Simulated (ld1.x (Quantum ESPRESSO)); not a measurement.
# Pseudopotential generation for chlorine: ultrasoft, PBE

Task: generate the file, and judge it by its errors in other configurations, its logarithmic derivatives, its ghosts and its cutoff.

Program: ld1.x (Quantum ESPRESSO) 7.5. Reference atom: PBE, scalar-relativistic, spherical and spin-unpolarised. All values are calculated.

### Step 1. The design

Typed settings, in words:

```json
{
 "element": "chlorine (Cl, Z = 17)",
 "type": "ultrasoft",
 "frozen core": "[Ne]",
 "valence charge": "7",
 "reference configuration": "3s2 3p5",
 "partial waves": "3s (bound): rcut 1.30, rcutus 1.65 bohr; 3s channel at -0.15 Ry: rcut 1.30, rcutus 1.65 bohr; 3p (bound): rcut 0.90, rcutus 1.05 bohr; 3p channel at 0.7 Ry: rcut 0.90, rcutus 1.05 bohr; 3d channel at -0.05 Ry: rc 1.30 bohr",
 "local potential": "the d channel",
 "core correction": "Bessel-smoothed model core inside 0.55 bohr",
 "augmentation charge": "PSQ, inside the norm-conserving radii"
}
```

An earlier all-electron run gives the scale for the radii.

All-electron outer shells of the reference configuration (PBE, scalar-relativistic, ld1.x):

```tsv
shell	level (eV)	outermost node (bohr)	outermost maximum (bohr)
2s	-252.70	0.12	0.36
2p	-191.63	–	0.30
3s	-20.69	0.55	1.29
3p	-8.59	0.53	1.43
```

### Step 2. Generation

File Cl.in:

```
 &input
   title='Cl', zed=17., rel=1, dft='PBE', iswitch=3,
   config='[Ne] 3s2 3p5 3d-2',
   nld=3, rlderiv=1.80, eminld=-4.0, emaxld=5.0, deld=0.02
 /
 &inputp
   pseudotype=3, tm=.true., lloc=2,
   nlcc=.true., new_core_ps=.true., rcore=0.55,
   which_augfun='PSQ', rmatch_augfun_nc=.true.,
   file_pseudopw='Cl.UPF', file_wfcaegen='ae.wfc', file_wfcncgen='nc.wfc', file_beta='beta', file_chi='chi', file_wfcusgen='us.wfc'
 /
5
3S  1  0   2.00   0.00  1.30  1.65  0.0
3S  1  0   0.00  -0.15  1.30  1.65  0.0
3P  2  1   5.00   0.00  0.90  1.05  0.0
3P  2  1   0.00   0.70  0.90  1.05  0.0
3D  3  2  -2.00  -0.05  1.30  1.30  0.0
 &test
   configts(1)='3s2 3p5'
 /
```

On the command line:

```bash
$ ld1.x < Cl.in > Cl.out
```

Output in Cl.out (without the banner and most projector matrices):

```text
     Program LD1 v.7.5
     --------------------------- All-electron run ----------------------------

     Cl
     scalar relativistic calculation

     atomic number is 17.00
     dft =PBE   lsd =0 sic =0 latt =0  beta=0.20 tr2=1.0E-14
     Exchange-correlation= PBE
                           (   1   4   3   4   0   0   0)
     mesh =1157 r(mesh) = 101.16842 a.u. xmin = -7.00 dx = 0.01250
     1 Ry =  13.60569312 eV, c = 137.03599908

     n l     nl                  e(Ry)          e(Ha)          e(eV)
     1 0     1S 1( 2.00)      -202.2174      -101.1087     -2751.3077
     2 0     2S 1( 2.00)       -18.5729        -9.2865      -252.6974
     2 1     2P 1( 6.00)       -14.0845        -7.0423      -191.6299
     3 0     3S 1( 2.00)        -1.5208        -0.7604       -20.6920
     3 1     3P 1( 5.00)        -0.6317        -0.3159        -8.5952

     final scf error:  6.9E-15 reached in  29 iterations

     Etot =    -922.868208 Ry,    -461.434104 Ha,  -12556.261626 eV

     Ekin =     927.016870 Ry,     463.508435 Ha,   12612.707057 eV
     Encl =   -2200.751035 Ry,   -1100.375518 Ha,  -29942.743227 eV
     Eh   =     407.011500 Ry,     203.505750 Ha,    5537.673571 eV
     Exc  =     -56.145543 Ry,     -28.072771 Ha,    -763.899028 eV

     normalization and overlap integrals

     s(1S/1S) =  1.000000  <r> =   0.0910  <r2> =    0.0111  r(max) =   0.0596
     s(2S/2S) =  1.000000  <r> =   0.4442  <r2> =    0.2345  r(max) =   0.3603
     s(2P/2P) =  1.000000  <r> =   0.4069  <r2> =    0.2064  r(max) =   0.3025
     s(3S/3S) =  1.000000  <r> =   1.5356  <r2> =    2.7455  r(max) =   1.2895
     s(3P/3P) =  1.000000  <r> =   1.8437  <r2> =    4.1034  r(max) =   1.4252

     ------------------------ End of All-electron run ------------------------

     --------------------- Generating US pseudopotential ---------------------

      Generating local pot.: lloc=2, matching radius rcloc =   1.3000

      Computing core charge for nlcc:

       r > 0.55 : true rho core
      Core charge pseudized with two Bessel functions
      Integrated core pseudo-charge :   8.08
      Wfc-us  3S rcutus= 1.635  Estimated cut-off energy=    17.93 Ry
      Wfc-us  3S rcutus= 1.635  Estimated cut-off energy=    21.81 Ry
      Wfc-us  3P rcutus= 1.043  Estimated cut-off energy=    64.72 Ry
      Wfc-us  3P rcutus= 1.043  Estimated cut-off energy=    66.37 Ry

     Q pseudized with Bessel functions
     Expected ecutrho=     337.3073 due to l1=  1   l2=  1

     ------------------- End of pseudopotential generation -------------------

     [... the all-electron block is printed once more ...]


     Computing logarithmic derivative in   1.79599
     Computing logarithmic derivative in   1.79599
     Computing the partial wave expansion
     R is outside the sphere for l=    0 j= 0.00
     R is outside the sphere for l=    0 j= 0.00
     R is outside the sphere for l=    1 j= 0.00
     R is outside the sphere for l=    1 j= 0.00
       no projector for channel:   2

     ---------------------- Testing the pseudopotential ----------------------

     Cl
     scalar relativistic calculation

     atomic number is 17.00   valence charge is  7.00
     dft =PBE   lsd =0 sic =0 latt =0  beta=0.20 tr2=1.0E-14
     mesh =1157 r(mesh) = 101.16842 xmin = -7.00 dx = 0.01250

     n l     nl             e AE (Ry)        e PS (Ry)    De AE-PS (Ry)
     1 0     3S   1( 2.00)       -1.52083       -1.52084        0.00000
     2 1     3P   1( 5.00)       -0.63174       -0.63174        0.00000

     eps = 3.5E-17  iter =  4

     Etot =    -922.868208 Ry,    -461.434104 Ha,  -12556.261626 eV
     Etotps =   -56.646493 Ry,     -28.323247 Ha,    -770.714801 eV

     Ekin =      11.139105 Ry,       5.569553 Ha,     151.555248 eV
     Encl =     -68.039006 Ry,     -34.019503 Ha,    -925.717830 eV
     Ehrt =      25.346180 Ry,      12.673090 Ha,     344.852352 eV
     Ecxc =     -33.210698 Ry,     -16.605349 Ha,    -451.854559 eV
     (Ecc =     -26.590919 Ry,     -13.295460 Ha,    -361.787890 eV)
     Epseu=       8.117924 Ry,       4.058962 Ha,     110.449989 eV

     ---------------------- End of pseudopotential test ----------------------
```

It took 1.9 s on 1 thread of Intel Xeon 6975P-C, shared host. This counts the later configuration tests of the new file too.

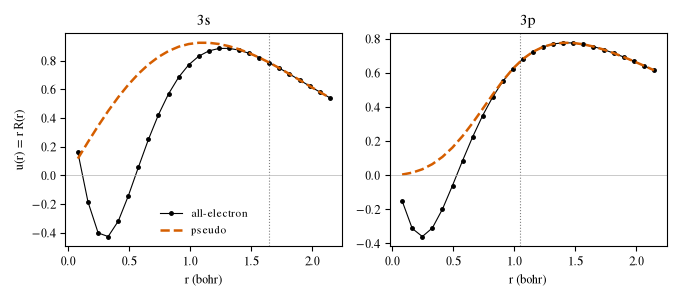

Bound waves of the atom and their pseudo partners (3s, 3p), with the matching radii dotted. The curves join 26 sampled radii.

### Step 3. Transferability test

File Cl.test.in:

```
 &input
   title='Cl', zed=17., rel=1, dft='PBE', iswitch=2,
   config='[Ne] 3s2 3p5 3d-2'
 /
 &test
   file_pseudo='Cl.UPF', nconf=8,
   configts(1)='3s2 3p5',
   configts(2)='3s2 3p4',
   configts(3)='3s2 3p3',
   configts(4)='3s2 3p2',
   configts(5)='3s2 3p4.5',
   configts(6)='3s2 3p1',
   configts(7)='3s1 3p5',
   configts(8)='3s2 3p5.3'
 /
```

On the command line:

```bash
$ ld1.x < Cl.test.in > Cl.test.out
```

Cl.test.out, the pseudopotential blocks:

```text
     ---------------------- Testing the pseudopotential ----------------------

     Cl
     scalar relativistic calculation

     atomic number is 17.00   valence charge is  7.00
     dft =PBE   lsd =0 sic =0 latt =0  beta=0.20 tr2=1.0E-14
     mesh =1157 r(mesh) = 101.16842 xmin = -7.00 dx = 0.01250

     n l     nl             e AE (Ry)        e PS (Ry)    De AE-PS (Ry)
     1 0     3S   1( 2.00)       -1.52083       -1.52084        0.00000
     2 1     3P   1( 5.00)       -0.63174       -0.63174        0.00000

     eps = 3.5E-17  iter =  4

     Etot =    -922.868208 Ry,    -461.434104 Ha,  -12556.261626 eV
     Etotps =   -56.646493 Ry,     -28.323247 Ha,    -770.714801 eV

     Ekin =      11.139105 Ry,       5.569553 Ha,     151.555248 eV
     Encl =     -68.039006 Ry,     -34.019503 Ha,    -925.717830 eV
     Ehrt =      25.346180 Ry,      12.673090 Ha,     344.852352 eV
     Ecxc =     -33.210698 Ry,     -16.605349 Ha,    -451.854559 eV
     (Ecc =     -26.590919 Ry,     -13.295460 Ha,    -361.787890 eV)
     Epseu=       8.117924 Ry,       4.058962 Ha,     110.449989 eV

     ---------------------- End of pseudopotential test ----------------------

     ---------------------- Testing the pseudopotential ----------------------

     Cl
     scalar relativistic calculation

     atomic number is 17.00   valence charge is  7.00
     dft =PBE   lsd =0 sic =0 latt =0  beta=0.20 tr2=1.0E-14
     mesh =1157 r(mesh) = 101.16842 xmin = -7.00 dx = 0.01250

     n l     nl             e AE (Ry)        e PS (Ry)    De AE-PS (Ry)
     1 0     3S   1( 2.00)       -2.35887       -2.35839       -0.00048
     2 1     3P   1( 4.00)       -1.42777       -1.42806        0.00029

     eps = 5.9E-15  iter = 11

     Etot =    -921.848393 Ry,    -460.924196 Ha,  -12542.386340 eV
     Etotps =   -55.626475 Ry,     -27.813237 Ha,    -756.836747 eV
     dEtot_ae =       1.019815 Ry
     dEtot_ps =       1.020018 Ry,   Delta E=      -0.000203 Ry

     Ekin =      10.517130 Ry,       5.258565 Ha,     143.092838 eV
     Encl =     -61.409685 Ry,     -30.704842 Ha,    -835.521328 eV
     Ehrt =      19.885019 Ry,       9.942509 Ha,     270.549464 eV
     Ecxc =     -32.462505 Ry,     -16.231252 Ha,    -441.674879 eV
     (Ecc =     -26.590919 Ry,     -13.295460 Ha,    -361.787890 eV)
     Epseu=       7.843566 Ry,       3.921783 Ha,     106.717157 eV

     ---------------------- End of pseudopotential test ----------------------

     ---------------------- Testing the pseudopotential ----------------------

     Cl
     scalar relativistic calculation

     atomic number is 17.00   valence charge is  7.00
     dft =PBE   lsd =0 sic =0 latt =0  beta=0.20 tr2=1.0E-14
     mesh =1157 r(mesh) = 101.16842 xmin = -7.00 dx = 0.01250

     n l     nl             e AE (Ry)        e PS (Ry)    De AE-PS (Ry)
     1 0     3S   1( 2.00)       -3.30131       -3.30010       -0.00121
     2 1     3P   1( 3.00)       -2.32879       -2.32984        0.00105

     eps = 8.5E-15  iter = 15

     Etot =    -919.978069 Ry,    -459.989035 Ha,  -12516.939290 eV
     Etotps =   -53.755380 Ry,     -26.877690 Ha,    -731.379206 eV
     dEtot_ae =       2.890138 Ry
     dEtot_ps =       2.891113 Ry,   Delta E=      -0.000975 Ry

     Ekin =       9.518378 Ry,       4.759189 Ha,     129.504129 eV
     Encl =     -53.608547 Ry,     -26.804273 Ha,    -729.381433 eV
     Ehrt =      14.614154 Ry,       7.307077 Ha,     198.835700 eV
     Ecxc =     -31.583315 Ry,     -15.791658 Ha,    -429.712892 eV
     (Ecc =     -26.590919 Ry,     -13.295460 Ha,    -361.787890 eV)
     Epseu=       7.303949 Ry,       3.651975 Ha,      99.375290 eV

     ---------------------- End of pseudopotential test ----------------------

     ---------------------- Testing the pseudopotential ----------------------

     Cl
     scalar relativistic calculation

     atomic number is 17.00   valence charge is  7.00
     dft =PBE   lsd =0 sic =0 latt =0  beta=0.20 tr2=1.0E-14
     mesh =1157 r(mesh) = 101.16842 xmin = -7.00 dx = 0.01250

     n l     nl             e AE (Ry)        e PS (Ry)    De AE-PS (Ry)
     1 0     3S   1( 2.00)       -4.32741       -4.32519       -0.00222
     2 1     3P   1( 2.00)       -3.31582       -3.31822        0.00241

     eps = 8.2E-15  iter = 19

     Etot =    -917.162526 Ry,    -458.581263 Ha,  -12478.631870 eV
     Etotps =   -50.937948 Ry,     -25.468974 Ha,    -693.046091 eV
     dEtot_ae =       5.705682 Ry
     dEtot_ps =       5.708545 Ry,   Delta E=      -0.002863 Ry

     Ekin =       8.147007 Ry,       4.073504 Ha,     110.845683 eV
     Encl =     -44.776133 Ry,     -22.388067 Ha,    -609.210331 eV
     Ehrt =       9.846572 Ry,       4.923286 Ha,     133.969443 eV
     Ecxc =     -30.609789 Ry,     -15.304895 Ha,    -416.467399 eV
     (Ecc =     -26.590919 Ry,     -13.295460 Ha,    -361.787890 eV)
     Epseu=       6.454395 Ry,       3.227197 Ha,      87.816513 eV

     ---------------------- End of pseudopotential test ----------------------

     ---------------------- Testing the pseudopotential ----------------------

     Cl
     scalar relativistic calculation

     atomic number is 17.00   valence charge is  7.00
     dft =PBE   lsd =0 sic =0 latt =0  beta=0.20 tr2=1.0E-14
     mesh =1157 r(mesh) = 101.16842 xmin = -7.00 dx = 0.01250

     n l     nl             e AE (Ry)        e PS (Ry)    De AE-PS (Ry)
     1 0     3S   1( 2.00)       -1.92498       -1.92477       -0.00021
     2 1     3P   1( 4.50)       -1.01498       -1.01508        0.00010

     eps = 9.1E-15  iter = 10

     Etot =    -922.457888 Ry,    -461.228944 Ha,  -12550.678939 eV
     Etotps =   -56.236112 Ry,     -28.118056 Ha,    -765.131284 eV
     dEtot_ae =       0.410320 Ry
     dEtot_ps =       0.410381 Ry,   Delta E=      -0.000061 Ry

     Ekin =      10.875408 Ry,       5.437704 Ha,     147.967460 eV
     Encl =     -64.883353 Ry,     -32.441677 Ha,    -882.782993 eV
     Ehrt =      22.616802 Ry,      11.308401 Ha,     307.717265 eV
     Ecxc =     -32.855759 Ry,     -16.427880 Ha,    -447.025375 eV
     (Ecc =     -26.590919 Ry,     -13.295460 Ha,    -361.787890 eV)
     Epseu=       8.010791 Ry,       4.005395 Ha,     108.992359 eV

     ---------------------- End of pseudopotential test ----------------------

     ---------------------- Testing the pseudopotential ----------------------

     Cl
     scalar relativistic calculation

     atomic number is 17.00   valence charge is  7.00
     dft =PBE   lsd =0 sic =0 latt =0  beta=0.20 tr2=1.0E-14
     mesh =1157 r(mesh) = 101.16842 xmin = -7.00 dx = 0.01250

     n l     nl             e AE (Ry)        e PS (Ry)    De AE-PS (Ry)
     1 0     3S   1( 2.00)       -5.42254       -5.41897       -0.00357
     2 1     3P   1( 1.00)       -4.37518       -4.37944        0.00426

     eps = 8.9E-15  iter = 13

     Etot =    -913.322754 Ry,    -456.661377 Ha,  -12426.389114 eV
     Etotps =   -47.094607 Ry,     -23.547303 Ha,    -640.754769 eV
     dEtot_ae =       9.545454 Ry
     dEtot_ps =       9.551886 Ry,   Delta E=      -0.006433 Ry

     Ekin =       6.411747 Ry,       3.205874 Ha,      87.236263 eV
     Encl =     -35.005783 Ry,     -17.502891 Ha,    -476.277939 eV
     Ehrt =       5.817234 Ry,       2.908617 Ha,      79.147505 eV
     Ecxc =     -29.575009 Ry,     -14.787505 Ha,    -402.388497 eV
     (Ecc =     -26.590919 Ry,     -13.295460 Ha,    -361.787890 eV)
     Epseu=       5.257204 Ry,       2.628602 Ha,      71.527898 eV

     ---------------------- End of pseudopotential test ----------------------

     ---------------------- Testing the pseudopotential ----------------------

     Cl
     scalar relativistic calculation

     atomic number is 17.00   valence charge is  7.00
     dft =PBE   lsd =0 sic =0 latt =0  beta=0.20 tr2=1.0E-14
     mesh =1157 r(mesh) = 101.16842 xmin = -7.00 dx = 0.01250

     n l     nl             e AE (Ry)        e PS (Ry)    De AE-PS (Ry)
     1 0     3S   1( 1.00)       -2.40591       -2.40634        0.00042
     2 1     3P   1( 5.00)       -1.46886       -1.46819       -0.00068

     eps = 6.6E-15  iter = 12

     Etot =    -920.914288 Ry,    -460.457144 Ha,  -12529.677195 eV
     Etotps =   -54.692228 Ry,     -27.346114 Ha,    -744.125667 eV
     dEtot_ae =       1.953920 Ry
     dEtot_ps =       1.954265 Ry,   Delta E=      -0.000346 Ry

     Ekin =      11.148790 Ry,       5.574395 Ha,     151.687018 eV
     Encl =     -60.862187 Ry,     -30.431093 Ha,    -828.072238 eV
     Ehrt =      19.615638 Ry,       9.807819 Ha,     266.884346 eV
     Ecxc =     -32.478483 Ry,     -16.239242 Ha,    -441.892276 eV
     (Ecc =     -26.590919 Ry,     -13.295460 Ha,    -361.787890 eV)
     Epseu=       7.884015 Ry,       3.942007 Ha,     107.267483 eV

     ---------------------- End of pseudopotential test ----------------------

     ---------------------- Testing the pseudopotential ----------------------

     Cl
     scalar relativistic calculation

     atomic number is 17.00   valence charge is  7.00
     dft =PBE   lsd =0 sic =0 latt =0  beta=0.20 tr2=1.0E-14
     mesh =1157 r(mesh) = 101.16842 xmin = -7.00 dx = 0.01250

     n l     nl             e AE (Ry)        e PS (Ry)    De AE-PS (Ry)
     1 0     3S   1( 2.00)       -1.29508       -1.29518        0.00010
     2 1     3P   1( 5.30)       -0.41816       -0.41815       -0.00002

     eps = 1.1E-15  iter =  7

     Etot =    -923.025344 Ry,    -461.512672 Ha,  -12558.399577 eV
     Etotps =   -56.803643 Ry,     -28.401821 Ha,    -772.852932 eV
     dEtot_ae =      -0.157137 Ry
     dEtot_ps =      -0.157150 Ry,   Delta E=       0.000013 Ry

     Ekin =      11.251749 Ry,       5.625874 Ha,     153.087842 eV
     Encl =     -69.762827 Ry,     -34.881413 Ha,    -949.171612 eV
     Ehrt =      26.953131 Ry,      13.476565 Ha,     366.716026 eV
     Ecxc =     -33.402001 Ry,     -16.701000 Ha,    -454.457374 eV
     (Ecc =     -26.590919 Ry,     -13.295460 Ha,    -361.787890 eV)
     Epseu=       8.156305 Ry,       4.078153 Ha,     110.972187 eV

     ---------------------- End of pseudopotential test ----------------------
```

The tests as a table, with energies relative to 3s2 3p5.

| valence configuration | charge | ΔE all-electron (eV) | error AE − PS (meV) |
| --- | --- | --- | --- |
| 3s2 3p4 | +1 | 13.875 | -2.8 |
| 3s2 3p3 | +2 | 39.322 | -13 |
| 3s2 3p2 | +3 | 77.630 | -39 |
| 3s2 3p4.5 | +0.5 | 5.583 | -0.8 |
| 3s2 3p1 | +4 | 129.873 | -88 |
| 3s1 3p5 | +1 | 26.584 | -4.7 |
| 3s2 3p5.3 | -0.3 | -2.138 | +0.2 |

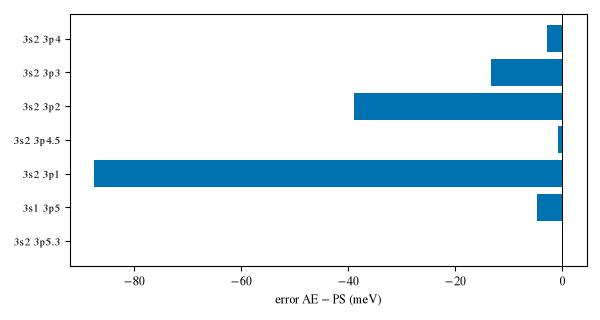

Error of the potential in each test configuration.

### Step 4. Logarithmic derivatives

Taken from the files of the generation run. The phase is arctan(r·u′/u) with u = r·R, unwrapped, with energies in Ry. A pole is an energy at which the radial function vanishes at the test radius. The pseudo phase is shifted by a multiple of π to meet the all-electron one at the reference energy. Levels narrower than the energy grid can be missing from the poles. The last column is the largest difference on the grid between −1 and +1 Ry.

```tsv
channel	radius (bohr)	reference (Ry)	poles AE	poles PS	window around the reference with phases within 0.05 rad (Ry)	largest difference near zero (rad)
s	1.80	-1.52	0.71	0.71	below 4.2	0.000
p	1.80	-0.63	2.02	2.02	the whole range	0.000
d	1.80	-0.05	3.45	3.50	the whole range	0.002
```

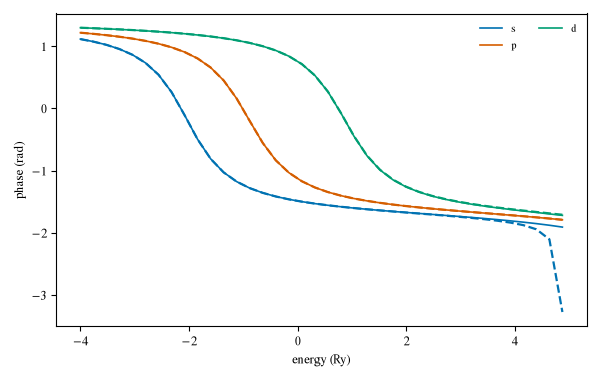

Phases by channel: all-electron solid, pseudo dashed.

### Step 5. Plane-wave convergence, by spherical Bessel functions

This step uses the generator's waves and projectors in a separate script. Basis: spherical Bessel functions vanishing at 20 bohr, q² up to the cutoff; potential fixed at the reference.

All-electron valence levels (Ry): 3s -1.5208, 3p -0.6317. The lowest levels of each channel (Ry) by cutoff; the last column sums, over occupied levels, occupation times the distance from the level at 400 Ry. A positive value at high cutoff is not a bound level.

| cutoff (Ry) | s #1 | p #1 | p #2 | d #1 | f #1 | Σ f·Δε (mRy) |
| --- | --- | --- | --- | --- | --- | --- |
| 8 | -1.5165 | -0.6083 | 0.0347 | 0.0748 | 0.1192 | 125.9 |
| 15 | -1.5205 | -0.6937 | 0.0329 | 0.0747 | 0.1192 | 310.6 |
| 25 | -1.5208 | -0.7509 | 0.0315 | 0.0746 | 0.1192 | 596.0 |
| 45 | -1.5208 | -10.4775 | -0.6298 | 0.0746 | 0.1192 | 10.0 |
| 50 | -1.5209 | -11.2110 | -0.6310 | 0.0746 | 0.1192 | 3.7 |
| 60 | -1.5209 | -11.9587 | -0.6316 | 0.0745 | 0.1192 | 1.0 |
| 70 | -1.5209 | -12.2431 | -0.6316 | 0.0745 | 0.1192 | 1.0 |
| 90 | -1.5209 | -12.3612 | -0.6317 | 0.0745 | 0.1192 | 0.5 |
| 400 | -1.5209 | -12.3829 | -0.6318 | 0.0745 | 0.1192 | 0.0 |

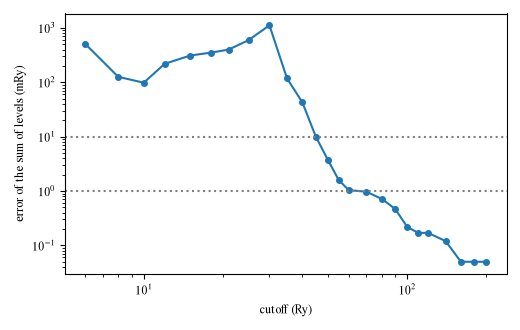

Occupation-weighted error of the valence levels against the cutoff; the dotted lines mark 10 and 1 mRy.

The sum stays within 10 mRy from 50 Ry and within 1 mRy from 70 Ry. The sum leaves out empty levels, which can need more. Ghost test: ghost state, bound below the all-electron valence or empty levels of the same l: p at -168.5 eV.

### Step 6. Results

| quantity | value |
| --- | --- |
| cutoffs for 10 and 1 mRy, occupied levels | 50 Ry and 70 Ry |
| bound ghosts | p at -168.48 eV |
| largest test error (AE − PS) | -88 meV, for 3s2 3p1 |
| largest phase difference near zero energy, channels read | 0.002 rad |
| lowest eigenvalue of the overlap (Bessel basis) | 0.316 (s) |
| density cutoff estimated by the generator | 337 Ry |

A bound ghost (p) makes it unfit for use: electrons can fall into a state that the atom doesn't have. By total energies transferability is fair: the largest error is 88 meV on 129.9 eV, for 3s2 3p1. That test lies far up in energy; among those under 40 eV, nearer to bonding, the largest error is 13 meV. By its cutoff, 50 Ry for the looser tolerance, it is of middling hardness. The slowest occupied level is 3p: taken alone it needs 50 Ry to come within 1 mRy, against 12 Ry for 3s. Near zero energy the phases of the channels with partial waves agree within 0.002 rad.
